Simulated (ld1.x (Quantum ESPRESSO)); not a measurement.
Pseudopotential generation, with input and output: Pd

- system: palladium (Pd, Z = 46), core [Ar] 3d10, reference valence 4s2 4p6 4d10 5s0 5p0, valence charge 18.
- method: PAW potential, PBE, scalar-relativistic, made with ld1.x (Quantum ESPRESSO) 7.5

Outcome:

```tsv
quantity	value
outcome	ended with an error
hardware	1 CPU thread, shared host
wall time	0.79 s
```

What went wrong:

The generator stopped with the message “run_pseudo: Errors in PS-KS equation”. In words: the pseudo-atom solver did not find the valence states with the expected number of nodes, which is the usual sign of a ghost state. The 4s radius (0.400 bohr) lies inside the outermost all-electron node (0.452 bohr).

Input:
```
 &input
   title='Pd', zed=46., rel=1, dft='PBE', iswitch=3,
   config='[Kr] 4d10 4f-2 5s0 5p0',
   nld=4, rlderiv=2.30, eminld=-8.0, emaxld=5.0, deld=0.04
 /
 &inputp
   pseudotype=3, lpaw=.true., tm=.true., lloc=-1, rcloc=1.60,
   nlcc=.false.,
   which_augfun='BESSEL', rmatch_augfun=0.30,
   file_pseudopw='Pd.UPF', file_wfcaegen='ae.wfc', file_wfcncgen='nc.wfc', file_beta='beta', file_chi='chi', file_wfcusgen='us.wfc'
 /
8
4S  1  0   2.00   0.00  0.30  0.40  0.0
5S  2  0   0.00   0.00  0.30  0.40  0.0
4P  2  1   6.00   0.00  1.60  1.85  0.0
5P  3  1   0.00   0.00  1.60  1.85  0.0
4D  3  2  10.00   0.00  1.15  1.55  0.0
4D  3  2   0.00   1.60  1.15  1.55  0.0
4F  4  3  -2.00  -0.15  1.65  2.10  0.0
4F  4  3  -2.00   1.95  1.65  2.10  0.0
 &test
   configts(1)='4s2 4p6 4d10 5s0 5p0'
 /
```

Launched with:
```bash
ld1.x < Pd.in > Pd.out
```

Output:
```
     Program LD1 v.7.5
     --------------------------- All-electron run ----------------------------

     Pd
     scalar relativistic calculation

     atomic number is 46.00
     dft =PBE   lsd =0 sic =0 latt =0  beta=0.20 tr2=1.0E-14
     Exchange-correlation= PBE
                           (   1   4   3   4   0   0   0)
     mesh =1235 r(mesh) =  99.12271 a.u. xmin = -7.00 dx = 0.01250
     1 Ry =  13.60569312 eV, c = 137.03599908

     n l     nl                  e(Ry)          e(Ha)          e(eV)
     1 0     1S 1( 2.00)     -1776.1962      -888.0981    -24166.3802
     2 0     2S 1( 2.00)      -259.3229      -129.6615     -3528.2678
     2 1     2P 1( 6.00)      -232.4914      -116.2457     -3163.2072
     3 0     3S 1( 2.00)       -46.7496       -23.3748      -636.0611
     3 1     3P 1( 6.00)       -37.9302       -18.9651      -516.0664
     4 0     4S 1( 2.00)        -6.2717        -3.1359       -85.3312
     4 1     4P 1( 6.00)        -3.7630        -1.8815       -51.1986
     3 2     3D 1(10.00)       -23.9242       -11.9621      -325.5048
     4 2     4D 1(10.00)        -0.2975        -0.1487        -4.0476
     5 0     5S 1( 0.00)        -0.2441        -0.1221        -3.3218
     5 1     5P 1( 0.00)        -0.0230        -0.0115        -0.3132

     final scf error:  7.7E-16 reached in  27 iterations

     Etot =  -10091.788518 Ry,   -5045.894259 Ha, -137305.777636 eV

     Ekin =   10467.765978 Ry,    5233.882989 Ha,  142421.211579 eV
     Encl =  -24386.667587 Ry,  -12193.333794 Ha, -331797.515482 eV
     Eh   =    4114.946448 Ry,    2057.473224 Ha,   55986.698584 eV
     Exc  =    -287.833356 Ry,    -143.916678 Ha,   -3916.172318 eV

     normalization and overlap integrals

     s(1S/1S) =  1.000000  <r> =   0.0319  <r2> =    0.0014  r(max) =   0.0207
     s(2S/2S) =  1.000000  <r> =   0.1383  <r2> =    0.0226  r(max) =   0.1175
     s(2P/2P) =  1.000000  <r> =   0.1206  <r2> =    0.0178  r(max) =   0.0938
     s(3S/3S) =  1.000000  <r> =   0.3793  <r2> =    0.1646  r(max) =   0.3401
     s(3P/3P) =  1.000000  <r> =   0.3787  <r2> =    0.1666  r(max) =   0.3358
     s(4S/4S) =  1.000000  <r> =   0.9469  <r2> =    1.0171  r(max) =   0.8469
     s(4P/4P) =  1.000000  <r> =   1.0444  <r2> =    1.2533  r(max) =   0.9129
     s(3D/3D) =  1.000000  <r> =   0.3576  <r2> =    0.1526  r(max) =   0.2819
     s(4D/4D) =  1.000000  <r> =   1.5904  <r2> =    3.2563  r(max) =   1.1012
     s(5S/5S) =  1.000000  <r> =   3.4552  <r2> =   14.0373  r(max) =   2.6748
     s(5P/5P) =  1.000000  <r> =   6.4137  <r2> =   52.0723  r(max) =   4.5216

     ------------------------ End of All-electron run ------------------------

     --------------------- Generating PAW atomic setup --------------------

      Generating local potential from pseudized AE potential:
      Matching radius rcloc =   1.6000

      Local pseudo, rcloc= 1.602 Estimated cut-off energy=     9.97 Ry

      Computing core charge for PAW:

       r > 0.61 : true rho core
       r < 0.61 : rho core = a sin(br)/r    a=  41.75  b=   4.42

      Integrated core pseudo-charge :   7.36
      Wfc-us  4S rcutus= 0.395  Estimated cut-off energy=   398.68 Ry
      Wfc-us  5S rcutus= 0.395  Estimated cut-off energy=   416.43 Ry
      Wfc-us  4P rcutus= 1.861  Estimated cut-off energy=    25.05 Ry
      Wfc-us  5P rcutus= 1.861  Estimated cut-off energy=    46.76 Ry
      Wfc-us  4D rcutus= 1.563  Estimated cut-off energy=    46.92 Ry
      Wfc-us  4D rcutus= 1.563  Estimated cut-off energy=    58.11 Ry
      Wfc-us  4F rcutus= 2.109  Estimated cut-off energy=    31.12 Ry
      Wfc-us  4F rcutus= 2.109  Estimated cut-off energy=    33.18 Ry

     Required augmentation: BESSEL   radius:    0.300000
     Suggested rho cutoff for augmentation:1716.63 Ry

     Estimated PAW energy = -511.760576 Ryd

     The PAW screened D coefficients
    -8.18217    -1.82768     0.00000     0.00000     0.00000     0.00000
     0.00000     0.00000
    -1.82768    -0.42149     0.00000     0.00000     0.00000     0.00000
     0.00000     0.00000
     0.00000     0.00000    -1.72579     0.40711     0.00000     0.00000
     0.00000     0.00000
     0.00000     0.00000     0.40711     0.04796     0.00000     0.00000
     0.00000     0.00000
     0.00000     0.00000     0.00000     0.00000    -0.70398    -0.49137
     0.00000     0.00000
     0.00000     0.00000     0.00000     0.00000    -0.49137    -0.33141
     0.00000     0.00000
     0.00000     0.00000     0.00000     0.00000     0.00000     0.00000
    -0.02442    -0.03325
     0.00000     0.00000     0.00000     0.00000     0.00000     0.00000
    -0.03325    -0.01517

     The PAW descreened D coefficients (US)
    -7.13463    -1.60051     0.00000     0.00000     0.00000     0.00000
     0.00000     0.00000
    -1.60051    -0.37060     0.00000     0.00000     0.00000     0.00000
     0.00000     0.00000
     0.00000     0.00000    12.63180    -2.94837     0.00000     0.00000
     0.00000     0.00000
     0.00000     0.00000    -2.94837    -2.06277     0.00000     0.00000
     0.00000     0.00000
     0.00000     0.00000     0.00000     0.00000     2.45062     2.13478
     0.00000     0.00000
     0.00000     0.00000     0.00000     0.00000     2.13478     1.83486
     0.00000     0.00000
     0.00000     0.00000     0.00000     0.00000     0.00000     0.00000
     0.13025     0.46167
     0.00000     0.00000     0.00000     0.00000     0.00000     0.00000
     0.46167     1.06733

     ------------------- End of pseudopotential generation -------------------

     --------------------------- All-electron run ----------------------------

     Pd
     scalar relativistic calculation

     atomic number is 46.00
     dft = SLA  PW   PBX  PBC   lsd =0 sic =0 latt =0  beta=0.20 tr2=1.0E-14
     Exchange-correlation=  SLA  PW   PBX  PBC
                           (   1   4   3   4   0   0   0)
     mesh =1235 r(mesh) =  99.12271 a.u. xmin = -7.00 dx = 0.01250
     1 Ry =  13.60569312 eV, c = 137.03599908

     n l     nl                  e(Ry)          e(Ha)          e(eV)
     1 0     1S 1( 2.00)     -1776.1962      -888.0981    -24166.3802
     2 0     2S 1( 2.00)      -259.3229      -129.6615     -3528.2678
     2 1     2P 1( 6.00)      -232.4914      -116.2457     -3163.2072
     3 0     3S 1( 2.00)       -46.7496       -23.3748      -636.0611
     3 1     3P 1( 6.00)       -37.9302       -18.9651      -516.0664
     4 0     4S 1( 2.00)        -6.2717        -3.1359       -85.3312
     4 1     4P 1( 6.00)        -3.7630        -1.8815       -51.1986
     3 2     3D 1(10.00)       -23.9242       -11.9621      -325.5048
     4 2     4D 1(10.00)        -0.2975        -0.1487        -4.0476
     5 0     5S 1( 0.00)        -0.2441        -0.1221        -3.3218
     5 1     5P 1( 0.00)        -0.0230        -0.0115        -0.3132

     final scf error:  7.7E-16 reached in  27 iterations

     Etot =  -10091.788518 Ry,   -5045.894259 Ha, -137305.777636 eV

     Ekin =   10467.765978 Ry,    5233.882989 Ha,  142421.211579 eV
     Encl =  -24386.667587 Ry,  -12193.333794 Ha, -331797.515482 eV
     Eh   =    4114.946448 Ry,    2057.473224 Ha,   55986.698584 eV
     Exc  =    -287.833356 Ry,    -143.916678 Ha,   -3916.172318 eV

     normalization and overlap integrals

     s(1S/1S) =  1.000000  <r> =   0.0319  <r2> =    0.0014  r(max) =   0.0207
     s(2S/2S) =  1.000000  <r> =   0.1383  <r2> =    0.0226  r(max) =   0.1175
     s(2P/2P) =  1.000000  <r> =   0.1206  <r2> =    0.0178  r(max) =   0.0938
     s(3S/3S) =  1.000000  <r> =   0.3793  <r2> =    0.1646  r(max) =   0.3401
     s(3P/3P) =  1.000000  <r> =   0.3787  <r2> =    0.1666  r(max) =   0.3358
     s(4S/4S) =  1.000000  <r> =   0.9469  <r2> =    1.0171  r(max) =   0.8469
     s(4P/4P) =  1.000000  <r> =   1.0444  <r2> =    1.2533  r(max) =   0.9129
     s(3D/3D) =  1.000000  <r> =   0.3576  <r2> =    0.1526  r(max) =   0.2819
     s(4D/4D) =  1.000000  <r> =   1.5904  <r2> =    3.2563  r(max) =   1.1012
     s(5S/5S) =  1.000000  <r> =   3.4552  <r2> =   14.0373  r(max) =   2.6748
     s(5P/5P) =  1.000000  <r> =   6.4137  <r2> =   52.0723  r(max) =   4.5216

     ------------------------ End of All-electron run ------------------------

     Computing logarithmic derivative in   2.28789

       Warning: n=1, l=0 expected 0 nodes, found 1
       Setting wfc to zero for this iteration
       (This warning will only be printed once per wavefunction)

       Zero norm: self consistency problem; state:  1 (l=  0, j=0.0)
       Zero norm: self consistency problem; state:  1 (l=  0, j=0.0)

       Warning: n=2, l=1 expected 0 nodes, found 1
       Setting wfc to zero for this iteration
       (This warning will only be printed once per wavefunction)

       Zero norm: self consistency problem; state:  1 (l=  0, j=0.0)
       Zero norm: self consistency problem; state:  1 (l=  0, j=0.0)

       Warning: n=3, l=2 expected 0 nodes, found 1
       Setting wfc to zero for this iteration
       (This warning will only be printed once per wavefunction)

       Zero norm: self consistency problem; state:  3 (l=  2, j=0.0)
       Zero norm: self consistency problem; state:  1 (l=  0, j=0.0)
       Zero norm: self consistency problem; state:  3 (l=  2, j=0.0)
       Zero norm: self consistency problem; state:  1 (l=  0, j=0.0)
       Zero norm: self consistency problem; state:  3 (l=  2, j=0.0)
       Zero norm: self consistency problem; state:  1 (l=  0, j=0.0)
       Zero norm: self consistency problem; state:  2 (l=  1, j=0.0)
       Zero norm: self consistency problem; state:  3 (l=  2, j=0.0)
       Zero norm: self consistency problem; state:  1 (l=  0, j=0.0)
       Zero norm: self consistency problem; state:  2 (l=  1, j=0.0)
       Zero norm: self consistency problem; state:  1 (l=  0, j=0.0)
       Zero norm: self consistency problem; state:  2 (l=  1, j=0.0)
       Zero norm: self consistency problem; state:  3 (l=  2, j=0.0)
       Zero norm: self consistency problem; state:  1 (l=  0, j=0.0)
       Zero norm: self consistency problem; state:  2 (l=  1, j=0.0)
       Zero norm: self consistency problem; state:  3 (l=  2, j=0.0)
       Zero norm: self consistency problem; state:  1 (l=  0, j=0.0)
       Zero norm: self consistency problem; state:  2 (l=  1, j=0.0)
       Zero norm: self consistency problem; state:  3 (l=  2, j=0.0)
       Zero norm: self consistency problem; state:  1 (l=  0, j=0.0)
       Zero norm: self consistency problem; state:  2 (l=  1, j=0.0)
       Zero norm: self consistency problem; state:  3 (l=  2, j=0.0)
       Zero norm: self consistency problem; state:  1 (l=  0, j=0.0)
       Zero norm: self consistency problem; state:  2 (l=  1, j=0.0)
       Zero norm: self consistency problem; state:  3 (l=  2, j=0.0)
       Zero norm: self consistency problem; state:  1 (l=  0, j=0.0)
       Zero norm: self consistency problem; state:  2 (l=  1, j=0.0)
       Zero norm: self consistency problem; state:  3 (l=  2, j=0.0)
       Zero norm: self consistency problem; state:  1 (l=  0, j=0.0)
       Zero norm: self consistency problem; state:  2 (l=  1, j=0.0)
       Zero norm: self consistency problem; state:  3 (l=  2, j=0.0)
       Zero norm: self consistency problem; state:  1 (l=  0, j=0.0)
       Zero norm: self consistency problem; state:  2 (l=  1, j=0.0)
       Zero norm: self consistency problem; state:  3 (l=  2, j=0.0)
       Zero norm: self consistency problem; state:  1 (l=  0, j=0.0)
       Zero norm: self consistency problem; state:  2 (l=  1, j=0.0)
       Zero norm: self consistency problem; state:  3 (l=  2, j=0.0)
       Zero norm: self consistency problem; state:  1 (l=  0, j=0.0)
       Zero norm: self consistency problem; state:  2 (l=  1, j=0.0)
       Zero norm: self consistency problem; state:  3 (l=  2, j=0.0)
       Zero norm: self consistency problem; state:  1 (l=  0, j=0.0)
       Zero norm: self consistency problem; state:  2 (l=  1, j=0.0)
       Zero norm: self consistency problem; state:  3 (l=  2, j=0.0)
       Zero norm: self consistency problem; state:  1 (l=  0, j=0.0)
       Zero norm: self consistency problem; state:  2 (l=  1, j=0.0)
       Zero norm: self consistency problem; state:  3 (l=  2, j=0.0)
       Zero norm: self consistency problem; state:  1 (l=  0, j=0.0)
       Zero norm: self consistency problem; state:  2 (l=  1, j=0.0)
       Zero norm: self consistency problem; state:  3 (l=  2, j=0.0)
       Zero norm: self consistency problem; state:  1 (l=  0, j=0.0)
       Zero norm: self consistency problem; state:  2 (l=  1, j=0.0)
       Zero norm: self consistency problem; state:  3 (l=  2, j=0.0)
       Zero norm: self consistency problem; state:  1 (l=  0, j=0.0)
       Zero norm: self consistency problem; state:  2 (l=  1, j=0.0)
       Zero norm: self consistency problem; state:  3 (l=  2, j=0.0)
       Zero norm: self consistency problem; state:  1 (l=  0, j=0.0)
       Zero norm: self consistency problem; state:  2 (l=  1, j=0.0)
       Zero norm: self consistency problem; state:  3 (l=  2, j=0.0)
       Zero norm: self consistency problem; state:  1 (l=  0, j=0.0)
       Zero norm: self consistency problem; state:  2 (l=  1, j=0.0)
       Zero norm: self consistency problem; state:  3 (l=  2, j=0.0)
       Zero norm: self consistency problem; state:  1 (l=  0, j=0.0)
       Zero norm: self consistency problem; state:  2 (l=  1, j=0.0)
       Zero norm: self consistency problem; state:  3 (l=  2, j=0.0)
       Zero norm: self consistency problem; state:  1 (l=  0, j=0.0)
       Zero norm: self consistency problem; state:  2 (l=  1, j=0.0)
       Zero norm: self consistency problem; state:  3 (l=  2, j=0.0)
       Zero norm: self consistency problem; state:  1 (l=  0, j=0.0)
       Zero norm: self consistency problem; state:  2 (l=  1, j=0.0)
       Zero norm: self consistency problem; state:  3 (l=  2, j=0.0)
       Zero norm: self consistency problem; state:  1 (l=  0, j=0.0)
       Zero norm: self consistency problem; state:  2 (l=  1, j=0.0)
       Zero norm: self consistency problem; state:  3 (l=  2, j=0.0)

 %%%%%%%%%%%%%%%%%%%%%%%%%%%%%%%%%%%%%%%%%%%%%%%%%%%%%%%%%%%%%%%%%%%%%%%%%%%%%%
     Error in routine run_pseudo (1):
     Errors in PS-KS equation
 %%%%%%%%%%%%%%%%%%%%%%%%%%%%%%%%%%%%%%%%%%%%%%%%%%%%%%%%%%%%%%%%%%%%%%%%%%%%%%

     stopping ...
```

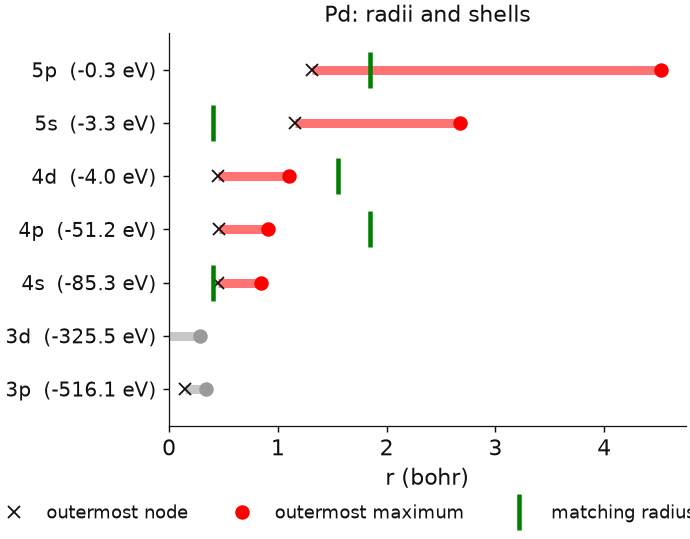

*Outer shells of the all-electron reference atom: each bar runs from the outermost node (or the nucleus) to the outermost maximum of u(r); the tick is the radius chosen for the pseudo-wave. Shells without a tick have no pseudo-wave of their own. Levels, nodes and maxima are from ld1.x, scalar-relativistic.*

- Radii against the shells: 4s: 0.40 bohr, inside the outermost node; 4p: 1.85 bohr, outside the maximum; 4d: 1.55 bohr, outside the maximum; 5s: 0.40 bohr, inside the outermost node; 5p: 1.85 bohr, between node and maximum.
